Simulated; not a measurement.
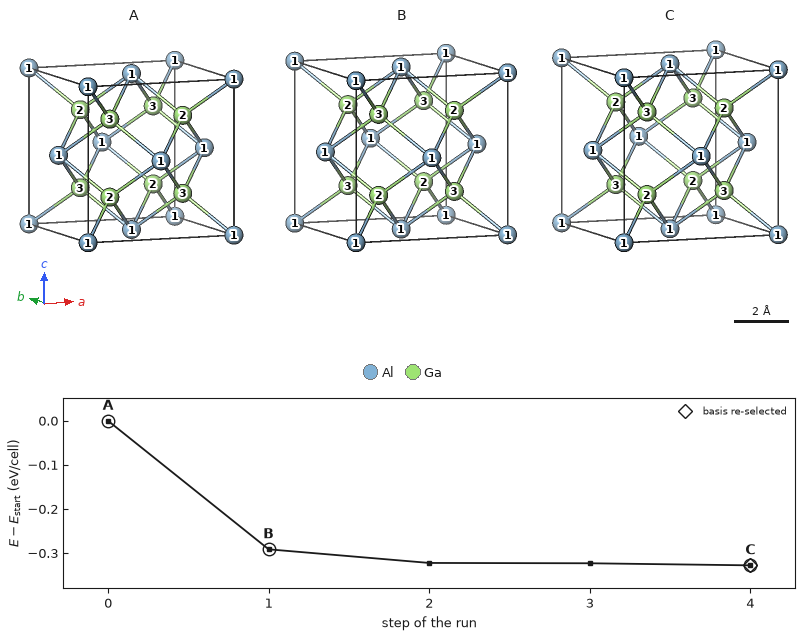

Frames of a relaxation of a crystal of AlGa₂ (a generated structure, set up in Fm-3m) (coarse preliminary run), marked on the history of the run. A ball-and-stick model of the conventional cell (4 times the calculation's cell), seen slightly off an axis. Lengths and directions refer to the drawn axes.

Computed with an electronic-structure code, DFT PBE, scalar-relativistic, plane waves, PAW. Settings: plane-wave cutoff 420 eV; k-point mesh 6 × 6 × 6; occupations gaussian; smearing width 0.1 eV; no spin polarisation; cell and atoms relaxed; force threshold 0.04 eV/Å; at most 70 steps.

**What happens along the run?**

No atom moves by more than 0.005 Å relative to the cell. Cell: a = b = c 5.893 → 6.232 Å (+5.8 %). Volume +18.3 %. Some distances before and after: Al1–Ga2 2.552 → 2.699 Å. The space group stays Fm-3m (No. 225). The energy falls by 0.327 eV per cell of the calculation in 3 accepted moves (4 points after the start). All forces vanish by symmetry, so only the cell relaxes. Pressure: 12.53 GPa at the start and 0.14 GPa at the end. The SCF was repeated once at an unchanged geometry on a basis and grid sized afresh for the cell, which shifted the energy by 4.7 meV per cell of the calculation at most. Energy changes below include the shifts from bases selected anew. From step 0 to 1: volume +12.1 %, energy −0.291 eV per cell of the calculation. From step 1 to 4: volume +5.6 %, energy −36.3 meV per cell of the calculation.

| step | E − E(0), meV/atom | pressure, GPa | volume, Å³/atom | note |
| --- | --- | --- | --- | --- |
| 0 | 0.00 | 12.53 | 17.055 |  |
| 1 | -97.05 | 3.39 | 19.111 |  |
| 2 | -107.35 | 0.51 | 20.005 |  |
| 3 | -107.59 | 0.06 | 20.174 |  |
| 4 | -109.16 | 0.14 | 20.174 | same geometry, new basis |

The PBE cell relaxation behind this (3 atoms in its input) needed 4.5 s on one thread of Intel Xeon Platinum 8488C (Sapphire Rapids), with a peak memory of 0.36 GiB. The command was `dft run input.yaml --threads 1 --pin off --max-ram 2048MiB --backend cpu --events-out ev --progress --plain --runs-dir out`. The host was shared with other jobs. The program was a development build.
